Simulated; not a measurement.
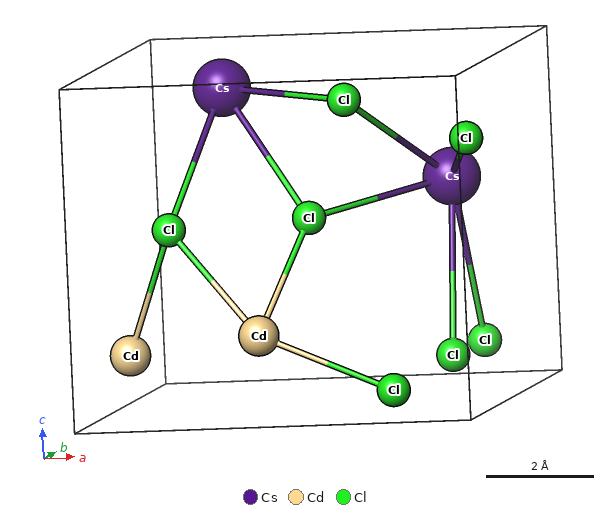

The figure gives a ball-and-stick picture of the atoms, viewed slightly off an axis. The simulation cell is drawn as a box.

```xyz
10
Lattice="7.5395 0.1897 1.0149 0.3494 5.7844 0.2203 -0.4770 -1.2113 6.6525" Properties=species:S:1:pos:R:3 pbc="T T T"
Cs    1.6066    3.2745    6.3096
Cs    5.8478    4.5314    4.9009
Cd    0.6043    1.5827    1.3386
Cd    3.3589    0.1973    2.1822
Cl    4.3894    1.4307    6.6115
Cl    6.3139    3.6702    1.6663
Cl    5.9834    0.3555    1.4033
Cl    6.7692    1.5038    6.1224
Cl    3.7897    1.8234    4.2531
Cl    1.3287    0.8968    3.8878
```

Level of theory and settings: DFT, PAW plane waves, PBE, a 420 eV plane-wave basis, a 3×3×3 mesh of k-points, Fermi-Dirac smearing of 0.1 eV, no spin polarisation.

**State the Bader charges by element.**

Cs +0.78 to +0.83 e; Cd +0.52 e; Cl -0.54 to -0.31 e.

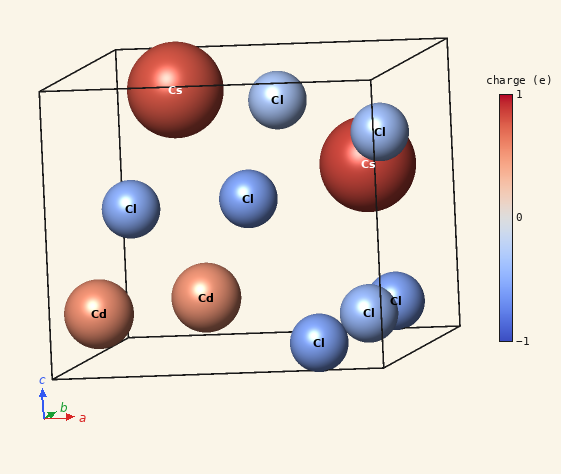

The atoms coloured by those charges.

The geometry is that of a made-up disordered cell, without relaxation. It went into a calculation with the program.

At this level of theory the cell isn't at rest (force components up to 3.1 eV/Å), so its distances can differ from those at equilibrium, the more so the softer the solid.

Time and hardware: the run behind this (10 atoms in its input) took 46 s on 2 threads (processor not recorded). The program was a development build.
